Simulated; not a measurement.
GeH₅O₂F: geometry relaxation

The run: geometry relaxation of GeH₅O₂F. Method and program: RKS PBE0-D4/def2-SVP.

The input holds or restrains some coordinates. It belongs to a series of runs on one base structure; here: pulled along the bonds that form and break, towards end B. Figures and captions count atoms from 1; the log counts them from 0 in places.

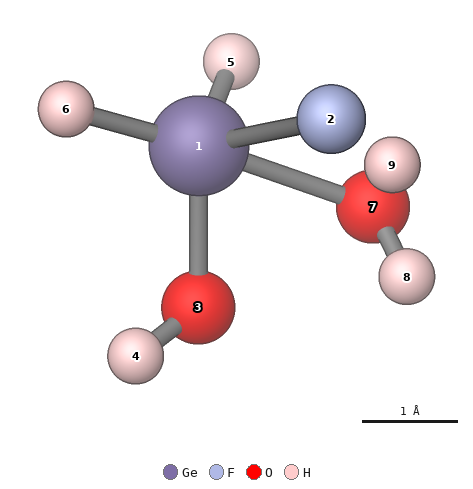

Fig. 1: The input geometry (ball-and-stick view, seen at a tilt; atoms are numbered from 1 in the order of the input). Sticks mark near contacts.

### The input
```yaml
crystal:
  periodic: [false, false, false]
  atoms:
    - { symbol: Ge, position_ang: [0.0, 0.0, 0.0] }
    - { symbol: F, position_ang: [0.0, 0.0, 2.03] }
    - { symbol: O, position_ang: [1.6691, 0.0, -0.5894] }
    - { symbol: H, position_ang: [1.9855, -0.9521, -0.7061] }
    - { symbol: H, position_ang: [-0.73, 1.2648, -0.5162] }
    - { symbol: H, position_ang: [-0.73, -1.2648, -0.5162] }
    - { symbol: O, position_ang: [1.0856, 1.6372, 0.6527] }
    - { symbol: H, position_ang: [1.8625, 1.3234, 1.2167] }
    - { symbol: H, position_ang: [0.6576, 0.9917, 1.7453] }
basis:
  gaussian: { orbitals: def2-SVP }
hamiltonian:
  xc: pbe0
  dispersion: d4
relax:
  f_tol: 0.15
  max_steps: 25
  restrain:
    - { distance: [0, 6], at: 1.77, k: 30.0 }
    - { distance: [8, 1], at: 0.92, k: 30.0 }
    - { distance: [0, 1], at: 2.88, k: 30.0 }
    - { distance: [8, 6], at: 2.21, k: 30.0 }
```

Command:
```bash
dft run input.yaml --threads 2 --pin off --max-ram 3072MiB --backend cpu --events-out ev --progress --plain --runs-dir out
```

### The program's output
```
The last accepted step is kept in [file] (removed where the run ends without a failure and the disk answers)
Engine: dft, aarch64-unknown-linux-gnu
Functional definition: PBE0
  parameter a = 0.25
  parameter kappa = 0.804
  parameter beta = 0.06672455060314922
  exchange = (1 - a)*pbe_x(kappa = kappa, mu = beta*pi^2/3) + a*exact_x
  correlation = pbe_c(beta = beta)
1040 factors; integrals over basis functions are off by at most 2.8e-4 eV
mean field evaluation 1: about -63374.0274 eV, gradient 6.9e1 eV
mean field evaluation 2: about -63343.9797 eV, gradient 1.4e2 eV
mean field evaluation 4: about -63382.1721 eV, gradient 8.9e0 eV
mean field evaluation 8: about -63382.3116 eV, gradient 1.5e-1 eV
mean field evaluation 16: about -63382.3116 eV, gradient 2.4e-5 eV
mean field -63382.31164930 eV, -2329.2569910377 hartree, gradient 2.4e-5 eV, S^2 0.000000; 0 other end points of the search recorded, 0 dependent functions left out
the calculation of the forces begins
reference -63382.31167409 eV, -2329.2569919487 hartree; 31, 31 occupied and 68, 68 virtual orbitals, 1040 factors
relax step   1: F+E_penalty+E_count = -63382.42891949 eV  Δ(F+E_penalty+E_count) = +0.000e0 eV  max|allowed force component| = 6.431e0 eV/Å  E_restraint = 24.94207271 eV  max|allowed force component, restraints' pulls added| = 2.332e1 eV/Å  Δτ_max = 0.0000 Å  (27 SCF iters, accepted)
  distance Ge 0 - O 6 = 2.0700 Å
  distance H 8 - F 1 = 1.2235 Å
  distance Ge 0 - F 1 = 2.0300 Å
  distance H 8 - O 6 = 1.3393 Å
these checks for a lower state are left out or cut short: starts, cluster_reference, orbital_swaps, neighbouring_geometries, increment
1040 factors; integrals over basis functions are off by at most 3.6e-4 eV
mean field -63382.15165277 eV, -2329.2511112739 hartree, gradient 9.0e-6 eV, S^2 0.000000; 0 other end points of the search recorded, 0 dependent functions left out
[... from here on the field's lines of each further geometry are left out, up to the last ...]
relax step   2: F+E_penalty+E_count = -63382.26804332 eV  Δ(F+E_penalty+E_count) = +1.609e-1 eV  max|allowed force component| = 5.156e0 eV/Å  E_restraint = 11.14640181 eV  max|allowed force component, restraints' pulls added| = 1.583e1 eV/Å  Δτ_max = 0.1946 Å  (35 SCF iters, accepted)
relax step   3: F+E_penalty+E_count = -63382.30193705 eV  Δ(F+E_penalty+E_count) = -3.389e-2 eV  max|allowed force component| = 4.752e0 eV/Å  E_restraint = 3.30388677 eV  max|allowed force component, restraints' pulls added| = 8.841e0 eV/Å  Δτ_max = 0.1948 Å  (35 SCF iters, accepted)
relax step   4: F+E_penalty+E_count = -63383.02527901 eV  Δ(F+E_penalty+E_count) = -7.233e-1 eV  max|allowed force component| = 2.368e0 eV/Å  E_restraint = 0.35064335 eV  max|allowed force component, restraints' pulls added| = 2.621e0 eV/Å  Δτ_max = 0.1916 Å  (30 SCF iters, accepted)
relax step   5: F+E_penalty+E_count = -63383.95565844 eV  Δ(F+E_penalty+E_count) = -9.304e-1 eV  max|allowed force component| = 2.486e0 eV/Å  E_restraint = 0.03188361 eV  max|allowed force component, restraints' pulls added| = 1.561e0 eV/Å  Δτ_max = 0.1947 Å  (35 SCF iters, accepted)
relax step   6: F+E_penalty+E_count = -63384.47693640 eV  Δ(F+E_penalty+E_count) = -5.213e-1 eV  max|allowed force component| = 1.300e0 eV/Å  E_restraint = 0.02732946 eV  max|allowed force component, restraints' pulls added| = 2.228e0 eV/Å  Δτ_max = 0.1949 Å  (29 SCF iters, accepted)
relax step   7: F+E_penalty+E_count = -63384.77376700 eV  Δ(F+E_penalty+E_count) = -2.968e-1 eV  max|allowed force component| = 1.056e0 eV/Å  E_restraint = 0.01656745 eV  max|allowed force component, restraints' pulls added| = 1.575e0 eV/Å  Δτ_max = 0.1997 Å  (29 SCF iters, accepted)
relax step   8: F+E_penalty+E_count = -63384.95701746 eV  Δ(F+E_penalty+E_count) = -1.833e-1 eV  max|allowed force component| = 6.099e-1 eV/Å  E_restraint = 0.00731608 eV  max|allowed force component, restraints' pulls added| = 3.158e-1 eV/Å  Δτ_max = 0.1948 Å  (28 SCF iters, accepted)
relax step   9: F+E_penalty+E_count = -63384.98985813 eV  Δ(F+E_penalty+E_count) = -3.284e-2 eV  max|allowed force component| = 5.309e-1 eV/Å  E_restraint = 0.00763368 eV  max|allowed force component, restraints' pulls added| = 2.623e-1 eV/Å  Δτ_max = 0.1720 Å  (27 SCF iters, accepted)
relax step  10: F+E_penalty+E_count = -63384.93271060 eV  Δ(F+E_penalty+E_count) = +5.715e-2 eV  max|allowed force component| = 2.308e0 eV/Å  E_restraint = 0.07587323 eV  max|allowed force component, restraints' pulls added| = 4.046e0 eV/Å  Δτ_max = 0.1943 Å  (34 SCF iters, rejected (line search))
relax step  11: F+E_penalty+E_count = -63385.01113718 eV  Δ(F+E_penalty+E_count) = -2.128e-2 eV  max|allowed force component| = 5.938e-1 eV/Å  E_restraint = 0.00825946 eV  max|allowed force component, restraints' pulls added| = 2.302e-1 eV/Å  Δτ_max = 0.0971 Å  (28 SCF iters, accepted)
relax step  12: F+E_penalty+E_count = -63385.02888458 eV  Δ(F+E_penalty+E_count) = -1.775e-2 eV  max|allowed force component| = 6.254e-1 eV/Å  E_restraint = 0.01286076 eV  max|allowed force component, restraints' pulls added| = 9.629e-1 eV/Å  Δτ_max = 0.0990 Å  (28 SCF iters, accepted)
relax step  13: F+E_penalty+E_count = -63385.06259708 eV  Δ(F+E_penalty+E_count) = -3.371e-2 eV  max|allowed force component| = 5.767e-1 eV/Å  E_restraint = 0.01139564 eV  max|allowed force component, restraints' pulls added| = 9.108e-1 eV/Å  Δτ_max = 0.1497 Å  (28 SCF iters, accepted)
relax step  14: F+E_penalty+E_count = -63385.10482671 eV  Δ(F+E_penalty+E_count) = -4.223e-2 eV  max|allowed force component| = 4.720e-1 eV/Å  E_restraint = 0.01121994 eV  max|allowed force component, restraints' pulls added| = 8.602e-1 eV/Å  Δτ_max = 0.1943 Å  (29 SCF iters, accepted)
relax step  15: F+E_penalty+E_count = -63385.15537564 eV  Δ(F+E_penalty+E_count) = -5.055e-2 eV  max|allowed force component| = 4.283e-1 eV/Å  E_restraint = 0.00431634 eV  max|allowed force component, restraints' pulls added| = 2.754e-1 eV/Å  Δτ_max = 0.2000 Å  (29 SCF iters, accepted)
relax step  16: F+E_penalty+E_count = -63385.17547165 eV  Δ(F+E_penalty+E_count) = -2.010e-2 eV  max|allowed force component| = 3.162e-1 eV/Å  E_restraint = 0.01132213 eV  max|allowed force component, restraints' pulls added| = 5.520e-1 eV/Å  Δτ_max = 0.1912 Å  (28 SCF iters, accepted)
relax step  17: F+E_penalty+E_count = -63385.17925134 eV  Δ(F+E_penalty+E_count) = -3.780e-3 eV  max|allowed force component| = 4.018e-1 eV/Å  E_restraint = 0.00227900 eV  max|allowed force component, restraints' pulls added| = 3.119e-1 eV/Å  Δτ_max = 0.0773 Å  (24 SCF iters, accepted)
the calculation of the forces begins
reference -63385.08570933 eV, -2329.3589358635 hartree; 31, 31 occupied and 68, 68 virtual orbitals, 1039 factors
relax step  18: F+E_penalty+E_count = -63385.19478089 eV  Δ(F+E_penalty+E_count) = -1.553e-2 eV  max|allowed force component| = 4.796e-1 eV/Å  E_restraint = 0.00317115 eV  max|allowed force component, restraints' pulls added| = 1.081e-1 eV/Å  Δτ_max = 0.0898 Å  (28 SCF iters, accepted)
```

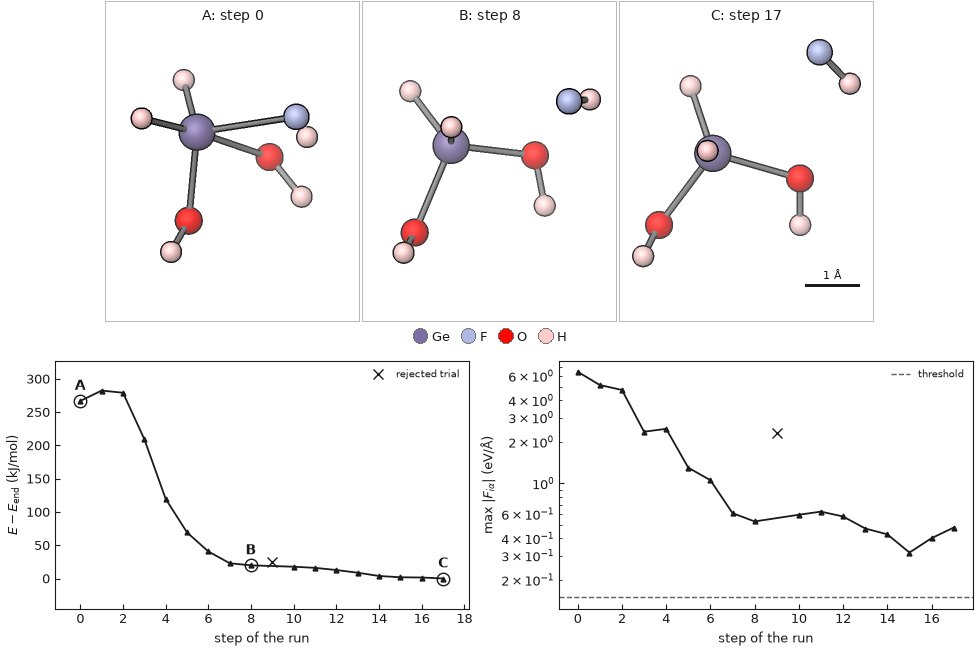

Fig. 2: Frames of the restrained relaxation (ball-and-stick view, seen at a tilt) above the curves, on which the letters mark them (the first geometry is step 0 here and step 1 in the log).

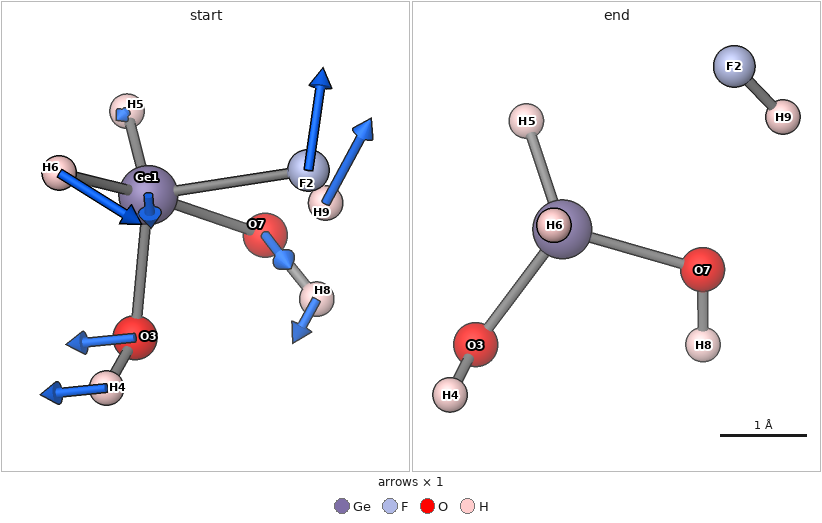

Fig. 3: Before (left) and after (right) the restrained relaxation, at one scale (ball-and-stick view, seen at a tilt). The blue arrows give the displacements, at true length. Over 17 geometry steps the energy falls by 266.9 kJ/mol. The largest force component goes from 6.4 to 0.48 eV/Å. The line search rejected the trial step at point 9 (counted from 0) and went back. The atom that moves furthest after the best rigid fit is F2 (1.25 Å). By element the largest moves are F 1.25 Å, H 1.23 Å, O 0.89 Å, Ge 0.51 Å. Among the contacts that change: Ge1–F2 2.030 → 2.881 Å, F2–H9 1.224 → 0.925 Å, Ge1–O7 2.070 → 1.779 Å, O3–H4 1.010 → 0.963 Å. New bonds form: F2–H9 (1.22 → 0.92 Å). Bonds break: Ge1–F2 (2.03 → 2.88 Å). Among the angles that change: H6–Ge1–O7 176.5° → 110.6°, H5–Ge1–O7 72.9° → 109.4°, O3–Ge1–O7 67.1° → 103.2°. (Atoms are counted from 1 in the order of the input.)

```
  distance Ge 0 - O 6 = 1.7787 Å
  distance H 8 - F 1 = 0.9246 Å
  distance Ge 0 - F 1 = 2.8807 Å
  distance H 8 - O 6 = 2.1993 Å
1039 factors; integrals over basis functions are off by at most 3.3e-4 eV
mean field -63385.08568592 eV, -2329.3589350034 hartree, gradient 2.6e-5 eV, S^2 0.000000; 1 other end points of the search recorded, 0 dependent functions left out
the calculation of the forces begins
reference -63385.08570933 eV, -2329.3589358635 hartree; 31, 31 occupied and 68, 68 virtual orbitals, 1039 factors
Total energy: -63385.19480429 eV, -2329.3629450296 hartree
Atom 0 at     0.446088     0.146368    -0.123273 Å, force    -0.014171    -0.171652    -0.211761 eV/Å
Atom 1 at    -0.968711     0.502530     2.360661 Å, force    -0.142544    -0.073026    -0.014891 eV/Å
Atom 2 at     1.551472     0.064745    -1.521791 Å, force    -0.044541    -0.012383    -0.041209 eV/Å
Atom 3 at     1.976081    -0.793467    -1.621201 Å, force    -0.021040     0.026579     0.024051 eV/Å
Atom 4 at    -0.806094     0.906695    -0.557876 Å, force     0.023272     0.003063    -0.011243 eV/Å
Atom 5 at     0.230034    -1.277360     0.411156 Å, force    -0.017933     0.006944     0.013821 eV/Å
Atom 6 at     1.352920     1.124995     1.052998 Å, force    -0.097770     0.132275     0.479603 eV/Å
Atom 7 at     2.236787     1.332442     0.729879 Å, force    -0.033209    -0.004421    -0.039612 eV/Å
Atom 8 at    -0.218277     0.993254     2.586246 Å, force     0.347936     0.092621    -0.198759 eV/Å
Dipole moment:     0.359667    -0.164972     0.010032 e Å
```

### Trajectory as extended XYZ (Å, eV, eV/Å), 12 of the 18 frames kept, from step=1 to step=18
```
9
Properties=species:S:1:pos:R:3:forces:R:3 step=1 energy=-63382.42892
Ge    0.0000    0.0000    0.0000    0.4684   2.2622  -0.6582
F     0.0000    0.0000    2.0300    0.1311  -0.1294  -1.1281
O     1.6691    0.0000   -0.5894    1.2354  -4.8731  -1.2553
H     1.9855   -0.9521   -0.7061   -0.4148   1.6264  -0.2978
H    -0.7300    1.2648   -0.5162   -0.6429  -0.6208   0.0346
H    -0.7300   -1.2648   -0.5162    0.1569  -0.4183   0.7972
O     1.0856    1.6372    0.6527   -0.0739   0.0081   6.4312
H     1.8625    1.3234    1.2167    0.0479   0.9561  -2.1587
H     0.6576    0.9917    1.7453   -0.9081   1.1889  -1.7649
9
Properties=species:S:1:pos:R:3:forces:R:3 step=3 energy=-63382.30194
Ge    0.0904    0.1655   -0.2482    0.4041   0.4534   0.7525
F     0.0277    0.0379    2.3260   -0.2854  -0.6149  -0.0677
O     1.7373   -0.0698   -0.6480    1.8728  -2.2954  -1.7414
H     1.9930   -0.9808   -0.7238    0.3353  -1.0845  -0.5857
H    -0.7704    1.2906   -0.5455   -1.6408   1.0219  -1.1557
H    -0.7101   -1.2496   -0.4887    0.7600   0.8151   0.8312
O     1.1083    1.6569    0.4665   -0.1558  -0.0935   4.7516
H     1.8326    1.3535    1.1409   -1.3536   0.8953  -2.4276
H     0.4914    0.7960    2.0377    0.0634   0.9027  -0.3572
9
Properties=species:S:1:pos:R:3:forces:R:3 step=4 energy=-63383.02528
Ge    0.1604    0.2635   -0.3186   -0.0171  -0.2333   0.5094
F     0.0035   -0.0050    2.4698   -0.7520  -1.4621   0.2686
O     1.7995   -0.1310   -0.7198    1.3008  -1.5421  -1.2282
H     2.0127   -1.0630   -0.7584   -0.0227  -0.5281  -0.4254
H    -0.8257    1.3262   -0.6106   -1.0696   0.5671  -1.1629
H    -0.6622   -1.1897   -0.4472    0.8576   1.0756   0.7412
O     1.0894    1.6700    0.4412   -1.5375   0.3887   2.3681
H     1.7837    1.3844    1.0457    0.5735   0.0096  -0.5193
H     0.4392    0.7447    2.2147    0.6670   1.7245  -0.5516
9
Properties=species:S:1:pos:R:3:forces:R:3 step=6 energy=-63384.47694
Ge    0.2388    0.3681   -0.3385   -0.4076  -0.3028   0.0143
F    -0.0228   -0.1344    2.4934    0.3726   1.1812   0.2113
O     1.8332   -0.1921   -0.8880    0.2832   0.0985  -0.5493
H     1.9431   -1.1478   -0.9179   -0.2250   0.0006  -0.1275
H    -0.8452    1.2987   -0.9611    0.4191  -0.2243  -0.4782
H    -0.4868   -1.0258   -0.1513    0.2405   0.5182   0.5127
O     0.9656    1.6650    0.6594    0.9812  -0.4783   1.2827
H     1.8998    1.3993    0.8830   -1.3000   0.3049  -0.4558
H     0.2745    0.7693    2.5379   -0.3639  -1.0981  -0.4101
9
Properties=species:S:1:pos:R:3:forces:R:3 step=7 energy=-63384.77377
Ge    0.2651    0.3658   -0.3108   -0.2045  -0.2413  -0.3893
F    -0.1146   -0.1218    2.5135    0.2254   0.8253   0.2841
O     1.7896   -0.1545   -1.0742    0.1045  -0.2420  -0.2785
H     1.9468   -1.1062   -0.9833   -0.1950   0.3097  -0.1412
H    -0.7897    1.2467   -1.0190    0.2791  -0.1416  -0.2945
H    -0.4178   -0.9918    0.0331    0.1874   0.3301   0.3886
O     1.0024    1.6280    0.7128    0.6762  -0.3893   1.0558
H     1.9364    1.3612    0.8835   -0.8929   0.2807  -0.2525
H     0.1820    0.7729    2.5611   -0.1803  -0.7316  -0.3724
9
Properties=species:S:1:pos:R:3:forces:R:3 step=9 energy=-63384.98986
Ge    0.3207    0.3779   -0.2694    0.0392  -0.3782  -0.5309
F    -0.2263   -0.1708    2.5197   -0.2092  -0.1042   0.4886
O     1.7361   -0.1419   -1.2259   -0.0465  -0.1259  -0.0020
H     1.8766   -1.0942   -1.1505   -0.0014   0.1643  -0.0503
H    -0.6750    1.1667   -1.1220   -0.0161   0.0729  -0.0605
H    -0.2924   -0.8823    0.3595    0.0702   0.1043  -0.0931
O     1.0507    1.5715    0.8308   -0.0334   0.0137   0.4429
H     2.0104    1.4492    0.8114   -0.1068   0.0320   0.0369
H    -0.0005    0.7240    2.5632    0.3040   0.2211  -0.2316
9
Properties=species:S:1:pos:R:3:forces:R:3 step=10 energy=-63384.93271 accepted=F
Ge    0.3331    0.3456   -0.2650   -0.1487  -0.0078  -0.6470
F    -0.4062   -0.0981    2.5099    1.3523   2.3079   0.8787
O     1.7394   -0.1278   -1.2538    0.0368  -0.1613   0.0147
H     1.8920   -1.0802   -1.2228    0.0092   0.1444  -0.0303
H    -0.6633    1.1372   -1.1240   -0.0097  -0.0139   0.0266
H    -0.2589   -0.9095    0.3628    0.0509  -0.1113   0.0060
O     1.0364    1.5525    0.8384    0.3357  -0.0691   0.5653
H     2.0028    1.4630    0.8084   -0.2666   0.0752  -0.0059
H     0.1249    0.7175    2.6630   -1.3600  -2.1642  -0.8082
9
Properties=species:S:1:pos:R:3:forces:R:3 step=12 energy=-63385.02888
Ge    0.3361    0.3453   -0.2567    0.0063  -0.1490  -0.6254
F    -0.3981   -0.0768    2.5156    0.0757   0.4828   0.4775
O     1.7284   -0.1217   -1.2733   -0.0454  -0.0019   0.0135
H     1.8926   -1.0695   -1.2304    0.0191   0.0277  -0.0336
H    -0.6841    1.1393   -1.0818   -0.0136  -0.0054   0.0203
H    -0.2215   -0.9317    0.3682    0.0389  -0.0397  -0.0073
O     1.0659    1.5383    0.8438   -0.0152  -0.0088   0.5341
H     2.0261    1.4421    0.8107   -0.0083   0.0297  -0.0071
H     0.0549    0.7347    2.6208   -0.0576  -0.3356  -0.3720
9
Properties=species:S:1:pos:R:3:forces:R:3 step=13 energy=-63385.06260
Ge    0.3633    0.3139   -0.2283    0.0083  -0.1371  -0.5767
F    -0.5249    0.0028    2.5131    0.0691   0.4795   0.3622
O     1.7162   -0.0930   -1.3233   -0.0611  -0.0074   0.0242
H     1.8984   -1.0388   -1.3269    0.0097   0.0514  -0.0212
H    -0.7048    1.1111   -0.9884   -0.0180  -0.0359   0.0403
H    -0.1310   -0.9917    0.3929    0.0532  -0.0434   0.0067
O     1.1205    1.4840    0.8783    0.0752  -0.0154   0.4808
H     2.0808    1.4314    0.7752   -0.1024   0.0294   0.0282
H    -0.0182    0.7806    2.6242   -0.0339  -0.3211  -0.3445
9
Properties=species:S:1:pos:R:3:forces:R:3 step=15 energy=-63385.15538
Ge    0.4239    0.2400   -0.1738   -0.0938  -0.0843  -0.3281
F    -0.8135    0.2592    2.4352   -0.0437   0.1176   0.1097
O     1.6606   -0.0101   -1.4401   -0.1151   0.0142   0.0744
H     1.8963   -0.9395   -1.5122    0.0669  -0.0349  -0.0513
H    -0.7640    1.0034   -0.7713    0.0212  -0.0383   0.0534
H     0.0931   -1.1209    0.4487    0.0506  -0.0470  -0.0178
O     1.2404    1.3439    0.9574   -0.0198   0.0428   0.4283
H     2.1838    1.3744    0.7575   -0.0200   0.0196   0.0128
H    -0.1204    0.8498    2.6155    0.1537   0.0103  -0.2815
9
Properties=species:S:1:pos:R:3:forces:R:3 step=16 energy=-63385.17547
Ge    0.4524    0.1967   -0.1436   -0.0256  -0.1741  -0.3162
F    -0.9384    0.3980    2.3944    0.0245   0.0682   0.0272
O     1.6125    0.0338   -1.5023   -0.1454  -0.1333   0.1629
H     1.9010   -0.8826   -1.6013   -0.0121   0.1751  -0.0137
H    -0.7955    0.9481   -0.6309    0.1088  -0.0812   0.0440
H     0.2277   -1.2123    0.4367   -0.0148   0.0682  -0.0269
O     1.3085    1.2494    1.0089    0.1227   0.0843   0.2972
H     2.2379    1.3411    0.7521   -0.2248  -0.0119   0.0663
H    -0.2058    0.9280    2.6029    0.1668   0.0047  -0.2407
9
Properties=species:S:1:pos:R:3:forces:R:3 step=18 energy=-63385.19478
Ge    0.4461    0.1464   -0.1233   -0.0142  -0.1717  -0.2118
F    -0.9687    0.5025    2.3607   -0.1425  -0.0730  -0.0149
O     1.5515    0.0647   -1.5218   -0.0445  -0.0124  -0.0412
H     1.9761   -0.7935   -1.6212   -0.0210   0.0266   0.0241
H    -0.8061    0.9067   -0.5579    0.0233   0.0031  -0.0112
H     0.2300   -1.2774    0.4112   -0.0179   0.0069   0.0138
O     1.3529    1.1250    1.0530   -0.0978   0.1323   0.4796
H     2.2368    1.3324    0.7299   -0.0332  -0.0044  -0.0396
H    -0.2183    0.9933    2.5862    0.3479   0.0926  -0.1988
```

### Key numbers

- outcome: converged under the restraints of the input
- total energy: −63385.1948 eV
- mean-field energy: −63385.0857 eV
- largest force (length of the vector) at the end, held atoms and coordinates included: 0.507 eV/Å
- hardware: 2 threads of Arm Neoverse V1, 24 GiB of memory available, shared host
- wall time: 46 s (CPU time 89 s)
- peak memory: 0.22 GiB
